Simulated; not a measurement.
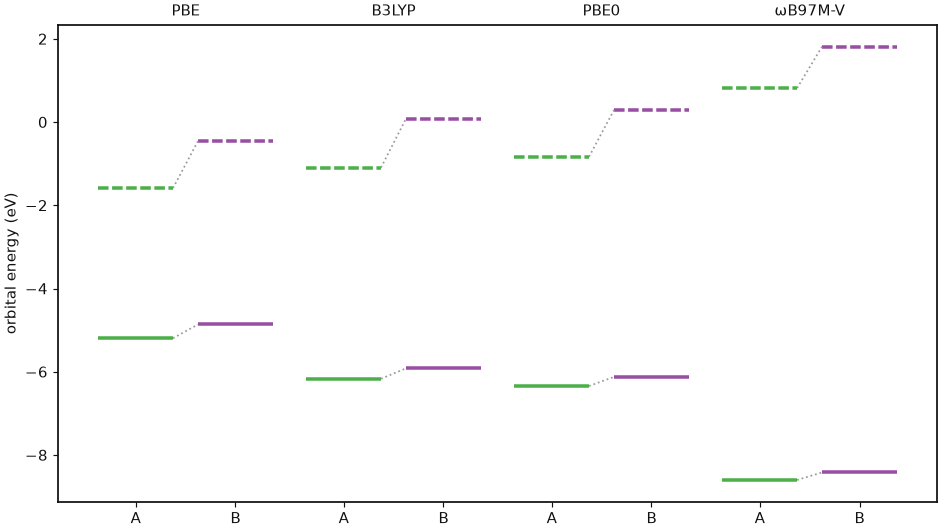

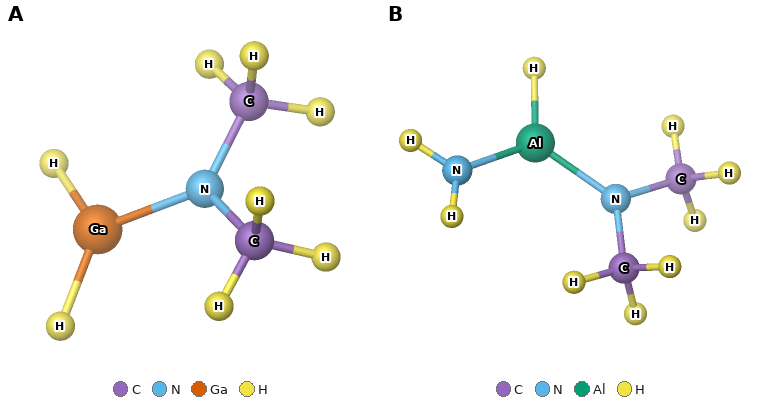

One change: A, C₂H₈GaN (SMILES C[N](C)[GaH2]), becomes B, C₂H₉AlN₂ (SMILES C[N](C)[AlH][NH2]). GaH₂ on N is replaced by AlNH₃ (bound through Al). HOMO (solid) and LUMO (dashed) computed in def2-TZVPP at PBE0-D4/def2-TZVP geometries, both minima by their frequencies, gas phase. Empty levels above zero depend strongly on the basis.

> What does the change do to HOMO and LUMO?

PBE: the HOMO rises by 0.33 eV, the LUMO rises by 1.13 eV, and the separation goes from 3.61 to 4.41 eV. B3LYP: the HOMO rises by 0.25 eV, the LUMO rises by 1.18 eV, and the separation goes from 5.08 to 6.00 eV. PBE0: the HOMO rises by 0.22 eV, the LUMO rises by 1.13 eV, and the separation goes from 5.51 to 6.42 eV. ωB97M-V: the HOMO rises by 0.18 eV, the LUMO rises by 1.00 eV, and the separation goes from 9.42 to 10.23 eV.

> Do the functionals agree on the effect?

They agree on the direction for both levels; the HOMO shift lies between 0.18 and 0.33 eV and the LUMO shift between 1.00 and 1.18 eV, while the separations themselves differ by up to 5.8 eV between functionals.

Note: one conformer of each flexible molecule.
